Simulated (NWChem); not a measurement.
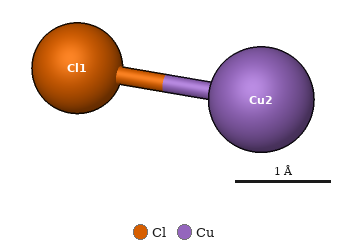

*The input geometry (ball-and-stick view, seen at a tilt; atoms are numbered from 1 in the order of the input). Sticks mark near contacts.*

Run report: CuCl, energy and gradient calculation

- system: CuCl
- method: HF/STO-3G, RHF (NWChem 7.3.0)

The run did not end well. The geometry comes from this level: PBE0-D4/def2-TZVP.

**The input**
```
start geom
title "ClCu hf"
memory 2200 mb
charge 0

geometry noautosym nocenter noautoz
  Cl     0.898300    -0.345200     0.446400
  Cu    -0.868800     0.285000    -0.442400
end

basis spherical bse
  Cl library STO-3G
  Cu library STO-3G
end

scf
  nopen 0
  rhf
  thresh 1e-08
  maxiter 80
  print medium
end

task scf gradient
```

Command:
```bash
nwchem geom.nw > geom.out
```

**The program's output**
```
Northwest Computational Chemistry Package (NWChem) 7.3.0
             --------------------------------------------------------

           Job information
           ---------------

    nwchem branch   = 7.3.0
    use scalapack   = T
    input           = geom.nw
    prefix          = geom.
    data base       = ./geom.db
    status          = startup
    nproc           =        1

           Memory information
           ------------------

    heap     =     72089594 doubles =      550.0 Mbytes
    stack    =     72089599 doubles =      550.0 Mbytes
    global   =    144179200 doubles =     1100.0 Mbytes (distinct from heap & stack)
    total    =    288358393 doubles =     2200.0 Mbytes
    verify   = yes
    hardfail = no

           Directory information
           ---------------------

  0 permanent = .
  0 scratch   = .

                                NWChem Input Module
                                -------------------

                                      ClCu hf
                                      -------

 Scaling coordinates for geometry "geometry" by  1.889725989
 (inverse scale =  0.529177249)

                             Geometry "geometry" -> ""
                             -------------------------

 Output coordinates in angstroms (scale by  1.889725989 to convert to a.u.)

  No.       Tag          Charge          X              Y              Z
 ---- ---------------- ---------- -------------- -------------- --------------
    1 Cl                  17.0000     0.89830000    -0.34520000     0.44640000
    2 Cu                  29.0000    -0.86880000     0.28500000    -0.44240000

      Atomic Mass
      -----------

      Cl                34.968850
      Cu                62.929800

 Effective nuclear repulsion energy (a.u.)     125.6670863935

            Nuclear Dipole moment (a.u.)
            ----------------------------
        X                 Y               Z
 ---------------- ---------------- ----------------
   -18.7538296833     4.5289173042    -9.9036759610

            XYZ format geometry
            -------------------
     2
 geometry
 Cl                    0.89830000    -0.34520000     0.44640000
 Cu                   -0.86880000     0.28500000    -0.44240000

 ==============================================================================
                                internuclear distances
 ------------------------------------------------------------------------------
       center one      |      center two      | atomic units |  angstroms
 ------------------------------------------------------------------------------
    2 Cu               |   1 Cl               |     3.92306  |     2.07600
 ------------------------------------------------------------------------------
                         number of included internuclear distances:          1
 ==============================================================================

                      Basis "ao basis" -> "" (spherical)
                      -----
  [basis functions not shown]

 Summary of "ao basis" -> "" (spherical)
 ------------------------------------------------------------------------------
       Tag                 Description            Shells   Functions and Types
 ---------------- ------------------------------  ------  ---------------------
 Cl                          STO-3G                  5        9   3s2p
 Cu                          STO-3G                  8       18   4s3p1d

                                 NWChem SCF Module
                                 -----------------

                                      ClCu hf

  ao basis        = "ao basis"
  functions       =    27
  atoms           =     2
  closed shells   =    23
  open shells     =     0
  charge          =   0.00
  wavefunction    = RHF
  input vectors   = atomic
  output vectors  = ./geom.movecs
  use symmetry    = F
  symmetry adapt  = F

 Summary of "ao basis" -> "ao basis" (spherical)
 ------------------------------------------------------------------------------
       Tag                 Description            Shells   Functions and Types
 ---------------- ------------------------------  ------  ---------------------
 Cl                          STO-3G                  5        9   3s2p
 Cu                          STO-3G                  8       18   4s3p1d

 Forming initial guess at       0.0s

      Superposition of Atomic Density Guess
      -------------------------------------

 Sum of atomic energies:       -2074.41057303

      Non-variational initial energy
      ------------------------------

 Total energy =   -2074.009059
 1-e energy   =   -3160.955468
 2-e energy   =     961.279323
 HOMO         =       0.456343
 LUMO         =       0.456343

 Starting SCF solution at       0.2s

 ----------------------------------------------
         Quadratically convergent ROHF

 Convergence threshold     :          1.000E-08
 Maximum no. of iterations :           80
 Final Fock-matrix accuracy:          1.000E-10
 ----------------------------------------------

              iter       energy          gnorm     gmax       time
             ----- ------------------- --------- --------- --------
                 1    -2066.0919643190  7.01D+00  6.60D+00      0.2
  Setting level-shift to  14.15 to force positive preconditioner
                 2    -2072.2345347134  3.86D+00  1.94D+00      0.3
                 3    -2074.2360655258  2.36D+00  9.67D-01      0.4
                 4    -2074.8995780806  4.30D-01  1.86D-01      0.6
                 5    -2074.9534100399  1.70D-01  8.04D-02      0.7
                 6    -2074.9590175866  9.70D-03  5.94D-03      0.9
                 7    -2074.9590423221  9.71D-05  6.03D-05      1.1
  ga_iter_lsolve: convergence stagnant ... aborting solve
                 8    -2074.9590423251  2.71D-08  2.16D-08      1.6
  ga_iter_lsolve: convergence stagnant ... aborting solve

 Disabled NR: increased maxiter to  90

                 9    -2074.9590423251  8.13D-08  3.33D-08      2.0
                10    -2074.9590423251  2.42D-07  9.88D-08      2.4
                11    -2074.9590423251  3.67D-06  1.82D-06      3.4
                12    -2074.9590423276  1.49D-03  7.32D-04      3.9
                13    -2074.9590423276  1.55D-03  7.59D-04      5.0
                14    -2074.9590423470  3.53D-03  1.71D-03      5.9
                15    -2074.9590423591  4.61D-03  2.21D-03      6.3
                16    -2074.9590425342  8.32D-03  3.72D-03      6.8
                17    -2074.9590429917  1.28D-02  7.15D-03      7.2
                18    -2074.9590462198  2.21D-02  1.71D-02      7.5
                19    -2074.9590611431  5.26D-02  4.72D-02      7.7
                20    -2074.9590978073  1.05D-01  9.42D-02      8.3
                21    -2074.9591417853  1.32D-01  1.15D-01      8.7
                22    -2074.9594012436  1.15D-01  8.34D-02      9.0
                23    -2074.9604903253  7.42D-02  5.08D-02      9.0
                24    -2074.9614709182  3.20D-02  1.98D-02      9.1
                25    -2074.9615468476  1.71D-02  1.28D-02      9.2
                26    -2074.9615807399  1.98D-02  1.72D-02      9.3
                27    -2074.9616477215  4.82D-02  4.44D-02      9.5
                28    -2074.9619317161  7.22D-02  6.17D-02      9.7
                29    -2074.9624177559  4.53D-02  3.21D-02      9.8
                30    -2074.9625933732  2.99D-02  2.03D-02     10.0
                31    -2074.9626446589  1.16D-02  9.66D-03     10.1
                32    -2074.9626574909  8.82D-03  5.71D-03     10.2
                33    -2074.9626711708  8.02D-03  3.96D-03     10.3
                34    -2074.9627240595  3.67D-02  3.18D-02     10.5
                35    -2074.9628176021  4.18D-02  3.55D-02     10.6
                36    -2074.9628698828  5.85D-03  2.84D-03     10.7
                37    -2074.9628759576  5.14D-03  3.19D-03     10.9
                38    -2074.9628803668  7.10D-03  5.06D-03     11.0
                39    -2074.9628878127  9.74D-03  7.30D-03     11.1
                40    -2074.9629071711  1.43D-02  1.07D-02     11.3
                41    -2074.9629260733  8.92D-03  6.16D-03     11.4
                42    -2074.9629288752  2.70D-03  1.18D-03     11.5
                43    -2074.9629299914  2.18D-03  1.44D-03     11.6
                44    -2074.9629310191  4.77D-03  3.45D-03     11.7
                45    -2074.9629356783  9.53D-03  5.87D-03     11.9
                46    -2074.9629440284  1.12D-02  6.65D-03     12.0
                47    -2074.9629534365  6.59D-03  4.32D-03     12.1
                48    -2074.9629555902  2.68D-03  1.76D-03     12.2
                49    -2074.9629557534  9.62D-04  5.82D-04     12.3
                50    -2074.9629557831  5.02D-04  3.04D-04     12.4
                51    -2074.9629557968  3.06D-04  1.94D-04     12.6
                52    -2074.9629558078  2.74D-04  1.42D-04     12.7
                53    -2074.9629558323  3.94D-04  1.85D-04     12.8
                54    -2074.9629558699  6.03D-04  3.92D-04     13.0
                55    -2074.9629558790  9.69D-05  4.66D-05     13.1
                56    -2074.9629558806  4.93D-05  2.11D-05     13.2
                57    -2074.9629558809  3.27D-05  1.33D-05     13.3
                58    -2074.9629558809  2.04D-05  9.24D-06     13.4
                59    -2074.9629558810  1.95D-05  9.59D-06     13.6
                60    -2074.9629558811  2.07D-05  1.02D-05     13.9
                61    -2074.9629558812  4.51D-05  2.05D-05     14.1
                62    -2074.9629558813  3.58D-05  1.95D-05     14.2
                63    -2074.9629558814  1.27D-05  6.93D-06     14.3
                64    -2074.9629558814  9.16D-06  5.27D-06     14.5
                65    -2074.9629558814  1.30D-05  7.93D-06     14.7
                66    -2074.9629558814  2.26D-05  1.28D-05     15.1
                67    -2074.9629558815  1.57D-05  6.23D-06     15.3
                68    -2074.9629558816  2.22D-05  1.28D-05     15.5
                69    -2074.9629558816  7.86D-06  3.77D-06     15.6
                70    -2074.9629558816  3.95D-06  1.77D-06     15.7
                71    -2074.9629558816  1.57D-06  6.64D-07     15.8
                72    -2074.9629558816  2.84D-06  1.58D-06     16.0
                73    -2074.9629558816  3.34D-06  1.42D-06     16.2
                74    -2074.9629558816  3.65D-06  1.94D-06     16.5
                75    -2074.9629558816  3.23D-06  1.92D-06     16.6
                76    -2074.9629558816  9.74D-07  5.60D-07     16.7
                77    -2074.9629558816  6.02D-07  2.83D-07     16.9
                78    -2074.9629558816  2.63D-07  1.19D-07     17.0
                79    -2074.9629558816  3.44D-07  1.19D-07     17.2
                80    -2074.9629558816  8.81D-07  4.56D-07     17.5
                81    -2074.9629558816  1.14D-06  5.23D-07     17.8
                82    -2074.9629558816  7.91D-07  3.00D-07     17.9
                83    -2074.9629558816  5.16D-07  2.67D-07     18.0
                84    -2074.9629558816  2.34D-07  1.44D-07     18.1
                85    -2074.9629558816  1.21D-07  6.37D-08     18.3
                86    -2074.9629558816  8.35D-08  3.67D-08     18.4
                87    -2074.9629558816  1.54D-07  7.74D-08     18.7
                88    -2074.9629558816  2.81D-07  1.74D-07     18.9
                89    -2074.9629558816  1.75D-07  1.06D-07     19.1
                90    -2074.9629558816  6.62D-08  2.35D-08     19.3

      Calculation failed to converge
      ------------------------------

       Final RHF  results
       ------------------

         Total SCF energy =  -2074.962955881639
      One-electron energy =  -3136.963885195179
      Two-electron energy =    936.333842920060
 Nuclear repulsion energy =    125.667086393481

        Time for solution =     19.1s

             Final eigenvalues
             -----------------

              1
    1 -325.8791
    2 -103.6717
    3  -40.4718
    4  -35.9994
    5  -35.9497
    6  -35.9391
    7  -10.3630
    8   -7.8056
    9   -7.8015
   10   -7.8014
   11   -5.2432
   12   -3.5965
   13   -3.5603
   14   -3.5531
   15   -1.0259
   16   -0.5426
   17   -0.5207
   18   -0.4882
   19   -0.4345
   20   -0.4267
   21   -0.4005
   22   -0.3996
   23   -0.2739
   24    0.1011
   25    0.1140
   26    0.3184
   27    0.5411

                       ROHF Final Molecular Orbital Analysis
                       -------------------------------------

 Vector   14  Occ=2.000000D+00  E=-3.553134D+00
              MO Center= -8.7D-01,  2.8D-01, -4.4D-01, r^2= 1.8D-01
   Bfn.  Coefficient  Atom+Function         Bfn.  Coefficient  Atom+Function
  ----- ------------  ---------------      ----- ------------  ---------------
    17      0.990898  2 Cu py                13     -0.356607  2 Cu py
    18      0.282895  2 Cu pz                16      0.211095  2 Cu px

 Vector   15  Occ=2.000000D+00  E=-1.025945D+00
              MO Center=  7.3D-01, -2.8D-01,  3.5D-01, r^2= 9.5D-01
   Bfn.  Coefficient  Atom+Function         Bfn.  Coefficient  Atom+Function
  ----- ------------  ---------------      ----- ------------  ---------------
     6      0.977262  1 Cl s                  2     -0.283229  1 Cl s

 Vector   16  Occ=2.000000D+00  E=-5.426078D-01
              MO Center= -4.7D-01,  1.4D-01, -2.4D-01, r^2= 1.2D+00
   Bfn.  Coefficient  Atom+Function         Bfn.  Coefficient  Atom+Function
  ----- ------------  ---------------      ----- ------------  ---------------
    25      0.588087  2 Cu d  0              26      0.531819  2 Cu d  1
     7      0.341819  1 Cl px                23      0.276526  2 Cu d -2
    27     -0.275939  2 Cu d  2               9      0.223026  1 Cl pz

 Vector   17  Occ=2.000000D+00  E=-5.207009D-01
              MO Center= -8.4D-01,  2.7D-01, -4.3D-01, r^2= 2.8D-01
   Bfn.  Coefficient  Atom+Function         Bfn.  Coefficient  Atom+Function
  ----- ------------  ---------------      ----- ------------  ---------------
    23      0.830499  2 Cu d -2              24     -0.407795  2 Cu d -1
    27      0.249365  2 Cu d  2              25     -0.191867  2 Cu d  0
    26     -0.158657  2 Cu d  1

 Vector   18  Occ=2.000000D+00  E=-4.881934D-01
              MO Center=  3.4D-01, -1.5D-01,  1.6D-01, r^2= 2.0D+00
   Bfn.  Coefficient  Atom+Function         Bfn.  Coefficient  Atom+Function
  ----- ------------  ---------------      ----- ------------  ---------------
     7      0.577986  1 Cl px                19     -0.445599  2 Cu s
    25     -0.362341  2 Cu d  0               6      0.359668  1 Cl s
     9      0.231535  1 Cl pz                26     -0.203202  2 Cu d  1
     8     -0.189233  1 Cl py                 3     -0.167471  1 Cl px
    20     -0.155267  2 Cu px

 Vector   19  Occ=2.000000D+00  E=-4.345465D-01
              MO Center=  1.3D-01, -7.1D-02,  6.1D-02, r^2= 1.7D+00
   Bfn.  Coefficient  Atom+Function         Bfn.  Coefficient  Atom+Function
  ----- ------------  ---------------      ----- ------------  ---------------
     8      0.711420  1 Cl py                24      0.503600  2 Cu d -1
    25      0.275278  2 Cu d  0              27      0.212993  2 Cu d  2
     9      0.203106  1 Cl pz                 4     -0.193405  1 Cl py
    26     -0.154819  2 Cu d  1               7      0.151557  1 Cl px

 Vector   20  Occ=2.000000D+00  E=-4.267030D-01
              MO Center=  5.9D-01, -2.2D-01,  2.5D-01, r^2= 1.5D+00
   Bfn.  Coefficient  Atom+Function         Bfn.  Coefficient  Atom+Function
  ----- ------------  ---------------      ----- ------------  ---------------
     9      0.780463  1 Cl pz                 7     -0.438553  1 Cl px
     5     -0.214039  1 Cl pz                27      0.181587  2 Cu d  2
    24     -0.175137  2 Cu d -1

 Vector   21  Occ=2.000000D+00  E=-4.005141D-01
              MO Center= -6.6D-01,  2.0D-01, -2.9D-01, r^2= 8.6D-01
   Bfn.  Coefficient  Atom+Function         Bfn.  Coefficient  Atom+Function
  ----- ------------  ---------------      ----- ------------  ---------------
    25     -0.479298  2 Cu d  0              24      0.474985  2 Cu d -1
    27     -0.469079  2 Cu d  2               9      0.317186  1 Cl pz
    23      0.305290  2 Cu d -2              19      0.245805  2 Cu s
    26      0.219569  2 Cu d  1

 Vector   22  Occ=2.000000D+00  E=-3.996424D-01
              MO Center= -2.3D-01,  5.8D-02, -1.2D-01, r^2= 1.5D+00
   Bfn.  Coefficient  Atom+Function         Bfn.  Coefficient  Atom+Function
  ----- ------------  ---------------      ----- ------------  ---------------
     8      0.567582  1 Cl py                24     -0.531723  2 Cu d -1
    27     -0.319693  2 Cu d  2              25     -0.297627  2 Cu d  0
    23     -0.294671  2 Cu d -2              26      0.227297  2 Cu d  1
     9      0.162041  1 Cl pz                 4     -0.154600  1 Cl py

 Vector   23  Occ=2.000000D+00  E=-2.739099D-01
              MO Center= -1.2D+00,  4.0D-01, -5.8D-01, r^2= 2.6D+00
   Bfn.  Coefficient  Atom+Function         Bfn.  Coefficient  Atom+Function
  ----- ------------  ---------------      ----- ------------  ---------------
    19      0.854501  2 Cu s                 20     -0.367212  2 Cu px
     7      0.351232  1 Cl px                22     -0.166351  2 Cu pz
     9      0.158814  1 Cl pz

 Vector   24  Occ=0.000000D+00  E= 1.011229D-01
              MO Center= -7.6D-01,  2.6D-01, -4.3D-01, r^2= 2.7D+00
   Bfn.  Coefficient  Atom+Function         Bfn.  Coefficient  Atom+Function
  ----- ------------  ---------------      ----- ------------  ---------------
    22      0.857887  2 Cu pz                20     -0.512113  2 Cu px
     9     -0.339073  1 Cl pz                18     -0.196952  2 Cu pz
     7      0.150609  1 Cl px

 Vector   25  Occ=0.000000D+00  E= 1.140169D-01
              MO Center= -7.9D-01,  2.6D-01, -4.0D-01, r^2= 2.7D+00
   Bfn.  Coefficient  Atom+Function         Bfn.  Coefficient  Atom+Function
  ----- ------------  ---------------      ----- ------------  ---------------
    21      0.951058  2 Cu py                 8     -0.346065  1 Cl py
    22      0.271521  2 Cu pz                17     -0.218507  2 Cu py
    20      0.202608  2 Cu px

 Vector   26  Occ=0.000000D+00  E= 3.184488D-01
              MO Center= -4.8D-01,  1.4D-01, -2.2D-01, r^2= 2.6D+00
   Bfn.  Coefficient  Atom+Function         Bfn.  Coefficient  Atom+Function
  ----- ------------  ---------------      ----- ------------  ---------------
    20      0.987427  2 Cu px                 6     -0.708939  1 Cl s
     7      0.663035  1 Cl px                19      0.567171  2 Cu s
    22      0.531786  2 Cu pz                21     -0.362178  2 Cu py
     9      0.324683  1 Cl pz                 8     -0.233944  1 Cl py
    16     -0.168642  2 Cu px

 Vector   27  Occ=0.000000D+00  E= 5.411488D-01
              MO Center= -8.7D-01,  2.8D-01, -4.4D-01, r^2= 1.9D-01
   Bfn.  Coefficient  Atom+Function         Bfn.  Coefficient  Atom+Function
  ----- ------------  ---------------      ----- ------------  ---------------
    26      0.691580  2 Cu d  1              27      0.659662  2 Cu d  2
    25     -0.265098  2 Cu d  0

 center of mass
 --------------
 x =  -0.44900224 y =   0.11318719 z =  -0.23607518

 moments of inertia (a.u.)
 ------------------
          95.291106538648          89.391905704626        -126.073509664029
          89.391905704626         314.068942425394          44.961533467416
        -126.073509664029          44.961533467416         282.537418225103

  Mulliken analysis of the total density
  --------------------------------------

    Atom       Charge   Shell Charges
 -----------   ------   -------------------------------------------------------
    1 Cl  17    17.37   2.00  2.00  5.99  2.00  5.38
    2 Cu  29    28.63   2.00  2.00  6.00  2.00  5.95  1.82  0.94  7.92

       Multipole analysis of the density wrt the origin
       ------------------------------------------------

     L   x y z        total         open         nuclear
     -   - - -        -----         ----         -------
     0   0 0 0     -0.000000      0.000000     46.000000

     1   1 0 0     -0.122859      0.000000    -18.753830
     1   0 1 0      0.063410      0.000000      4.528917
     1   0 0 1     -0.130431      0.000000     -9.903676

     2   2 0 0    -24.885159      0.000000    127.157097
     2   1 1 0      1.752438      0.000000    -44.467663
     2   1 0 1     -2.515268      0.000000     64.148369
     2   0 2 0    -20.669652      0.000000     15.645892
     2   0 1 1      0.821523      0.000000    -22.412320
     2   0 0 2    -21.036508      0.000000     32.366182

 ------------------------------------------------------------------------
 scf_gradient: scf energy failed                   0
 ------------------------------------------------------------------------
 ------------------------------------------------------------------------
  current input line :
    24: task scf gradient
 ------------------------------------------------------------------------
 ------------------------------------------------------------------------
 This type of error is most commonly associated with calculations not reaching convergence criteria
 ------------------------------------------------------------------------

0:scf_gradient: scf energy failed:Received an Error in Communication
  Errorcode: -1
```

**Outcome**

```tsv
quantity	value
outcome	not converged
basis functions	27
hardware	1 thread of Intel Xeon @ 2.90GHz (Ice Lake), 16 GiB of memory available, shared host
wall time	20 s
peak memory	0.1 GiB
```

The run did not converge. Its last values are not results. Notes on the run: scf_gradient: scf energy failed.
